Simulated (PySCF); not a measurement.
```xyz
5
charge 0, multiplicity 1
N    -0.5790    0.1731    0.0997
S     0.9244   -0.4432   -0.4479
H    -1.2205   -0.5848    0.3180
H    -0.9974    0.7766   -0.6036
H     1.7053    0.0866    0.5256
```

Work out the structure from the coordinates.

The molecule is H3NS. As SMILES it reads `NS`. This geometry has Cs symmetry. Coordination: 1 N trigonal pyramidal; 1 S bent.

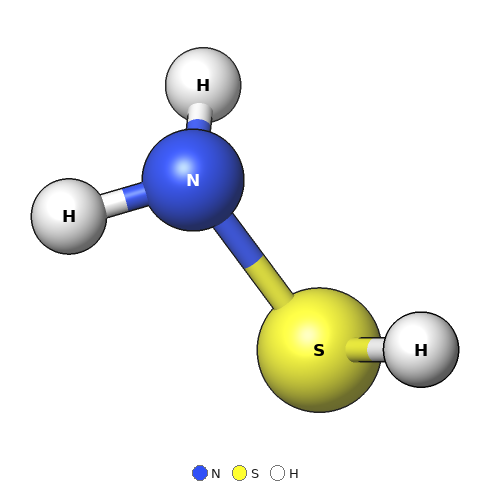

The picture comes from a calculation with PySCF.

Cost: the PySCF run behind this (5 atoms in its input) took 69 s on one thread (processor not recorded).
